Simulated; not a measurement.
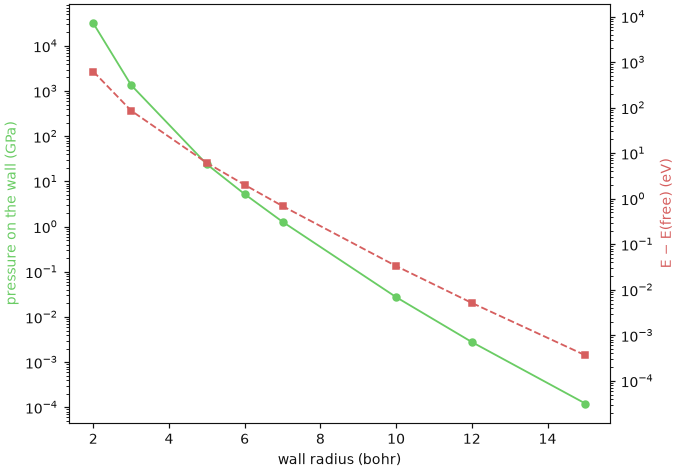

Atomic rutherfordium (Rf); electrons: [Rn] 5f14 6d2 7s2. It is put inside a hard spherical wall of varying radius. The calculation used the in-house radial solver at this level: scalar-relativistic Kohn-Sham, PBE, spin-unpolarised, spherical densities, finite nucleus. The plot shows the pressure on the wall (left axis) and the energy above the free species (right axis).

Question: Read the pressure and the energy cost of confinement.

Answer: The pressure grows from 0.00012 GPa at 15 bohr through 1.3 GPa at 7 bohr to 32000 GPa at 2 bohr, and the energy above the free species from 0.000364 eV through 0.690 eV to 622.5 eV. The pressure is −dE/dV with V = 4πR³/3.

Cost: 10 timed runs behind this took 0.17 to 0.22 s of wall time each (median 0.2 s), on one thread (processor not recorded).
